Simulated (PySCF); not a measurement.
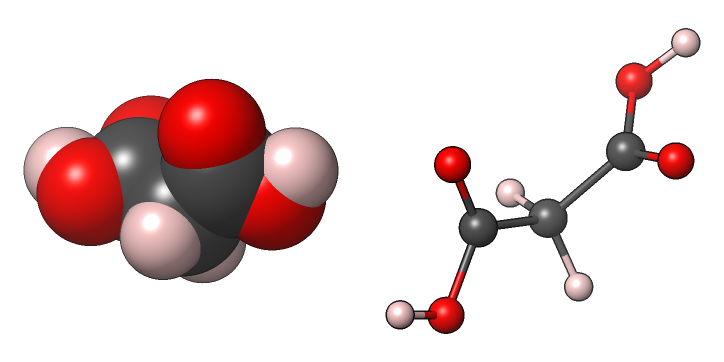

(Drawn from a calculation with PySCF.)

The same structure drawn twice, from different directions. Colours: oxygen red, carbon dark grey, hydrogen pink.

### Give the formula.

C3H4O4, 11 atoms: 3 carbon, 4 hydrogen and 4 oxygen.

### Describe its rings.

It has no ring.

### Write the SMILES.

O=C(O)CC(=O)O

Run time: the PBE0-D3(BJ)/def2-SVP geometry optimisation behind this (11 atoms in its input) took 77 s of wall time on one thread (processor not recorded).
